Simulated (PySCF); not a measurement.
# C₅H₁₁NO (SMILES CC(C)(C)C(N)=O): what the fields show

The calculation's input:

```
{"job": {"kind": "uv", "xc": "PBE0", "basis": "def2-SVPD", "nstates": 6, "ntriplets": 2}, "charge": 0, "multiplicity": 1}
C     -0.058699     0.278342     1.504255
C     -0.263289     0.023666     0.006751
C     -1.687165    -0.479009    -0.233477
C     -0.036517     1.312790    -0.791128
C      0.715044    -1.058299    -0.471181
N      2.026199    -0.754595    -0.319661
O      0.366295    -2.112627    -0.951299
H      0.921243     0.701267     1.714771
H     -0.811268     0.977952     1.862140
H     -0.159897    -0.649262     2.063058
H     -2.412409     0.262478     0.092897
H     -1.855488    -1.403335     0.312381
H     -1.839636    -0.683661    -1.289727
H      0.944907     1.742252    -0.599941
H     -0.125793     1.118541    -1.857791
H     -0.786933     2.050548    -0.513797
H      2.710172    -1.430681    -0.615532
H      2.344475     0.109952     0.075627
```

Run with:

```sh
OMP_NUM_THREADS=1 python probes_run.py task.json out
```

Geometry: GFN2-xTB.

Computed with PBE0/def2-SVPD, SCF density, gas phase in PySCF.

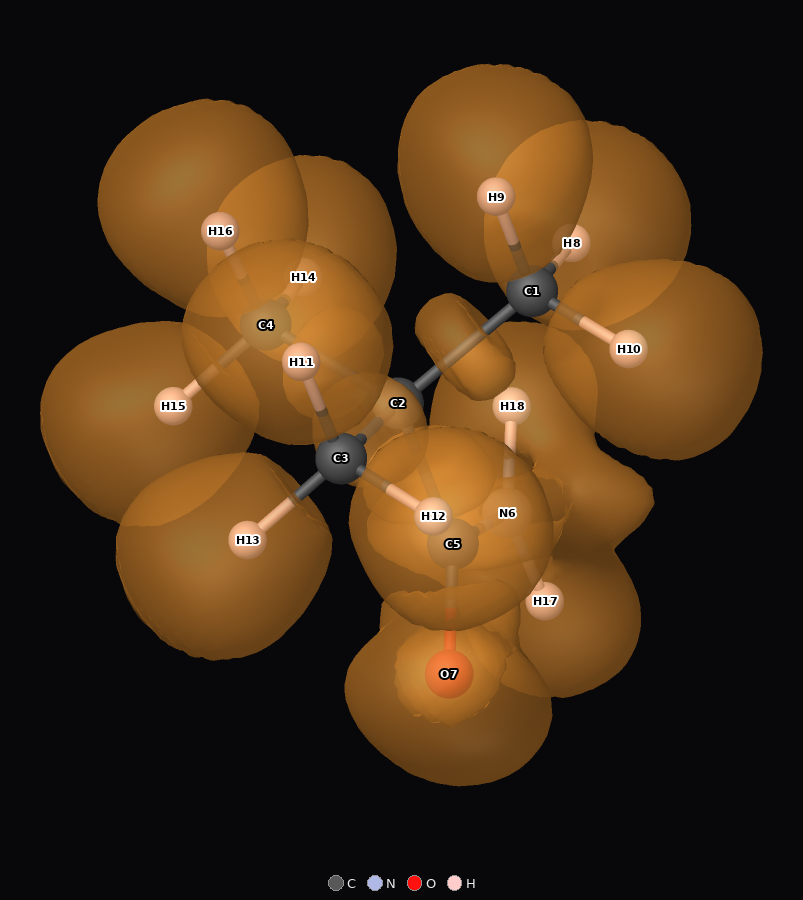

Figure 1. Isosurface of the ELF at 0.75 (orange), seen at an oblique angle. Core shells and regions of very low density are left out.

Question: Identify the bonds, lone pairs and shells in this picture.

Answer: At this value the surface marks out four regions between bonded C–C atoms (shared pairs), nine regions around hydrogen nuclei, one region on O in which the atom's valence shell and bonds are merged and one joined region spread over several atoms (H, N), in which their bonds and any lone pairs are merged.


C–O (1.21 Å): the ELF peaks at about 0.90 between the atoms (a short, multiple covalent bond). C–N (1.35 Å): the ELF peaks at about 0.90 between the atoms: localised, covalent bonding.

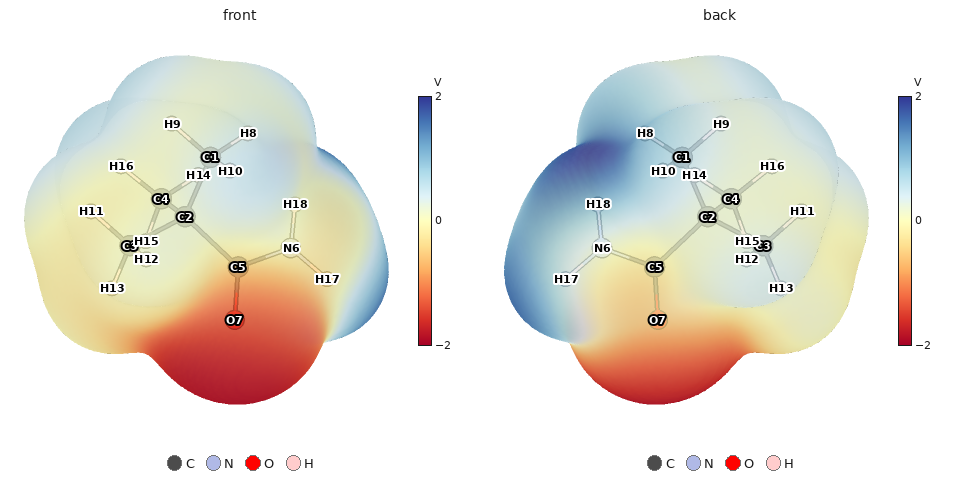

Figure 2. The molecular electrostatic potential painted on the density surface at 0.001 e/bohr³, seen from the front and from behind; the colour scale runs from red (negative) to blue (positive).

Question: Describe the electrostatic potential map.

Answer: The most negative region (about −1.9 V) lies over O7, the most positive (about +1.9 V) over H18. O7 is a likely acceptor of a hydrogen bond.

Question: How polar is the molecule by this calculation?

Answer: Its dipole moment is 3.70 D.

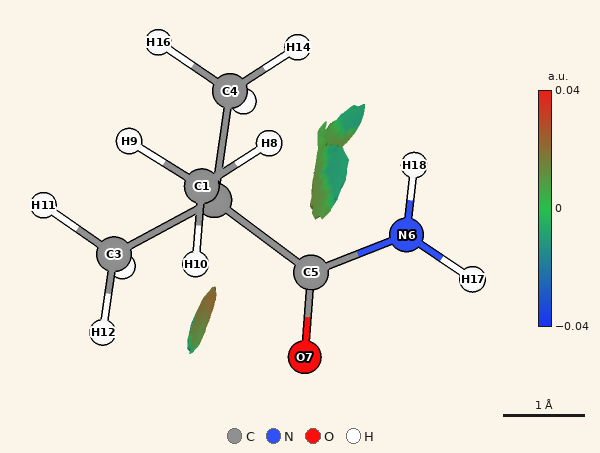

Figure 3. Non-covalent interaction (NCI) plot: the surface where the reduced density gradient is 0.5, for densities under 0.05 a.u., coloured by sign(λ₂)ρ; seen at a tilt.

Question: Identify the weak interactions.

Answer: Between C3 and C2 on one side and O7 and C5 on the other: a weak contact, attractive (blue-green) on one side and crowded (olive to red) on the other; near H18, N6 and H8: mostly steric crowding (olive to red).

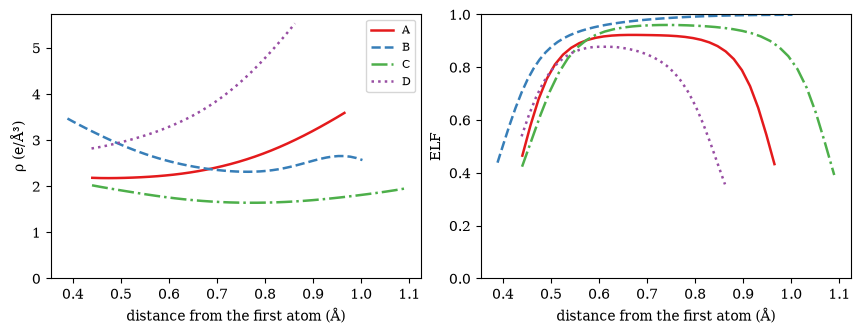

Figure 4. Total electron density and ELF along straight lines between neighbouring atoms. The curves leave out the atomic cores.

Question: Which curve belongs to which contact (C–C, C–N, C–O and N–H)? The first atom named is at distance zero.

Answer: Curve A: C–N (1.35 Å): the density is about 2.4 e/Å³ at the midpoint; the ELF peaks at about 0.90 between the atoms (localised, covalent bonding). Curve B: N–H (1.00 Å): ρ at the midpoint is about 2.9 e/Å³; the ELF climbs to about 1 towards the hydrogen, as it does in any bond to H (an ordinary covalent bond to hydrogen). Curve C: C–C (1.53 Å): ρ at the midpoint is about 1.6 e/Å³; the ELF peaks at about 0.95 between the atoms: a covalent bond. Curve D: C–O (1.21 Å): ρ is about 3.3 e/Å³ halfway; the ELF peaks at about 0.90 between the atoms (a short, multiple covalent bond).

Timing: a run of the TDDFT PBE0/def2-SVPD calculation behind this (18 atoms in its input) took 51 s (wall time) on one thread of Intel Xeon Platinum 8488C, with a peak memory of 0.95 GiB. The host was shared with other jobs, which can slow a run.
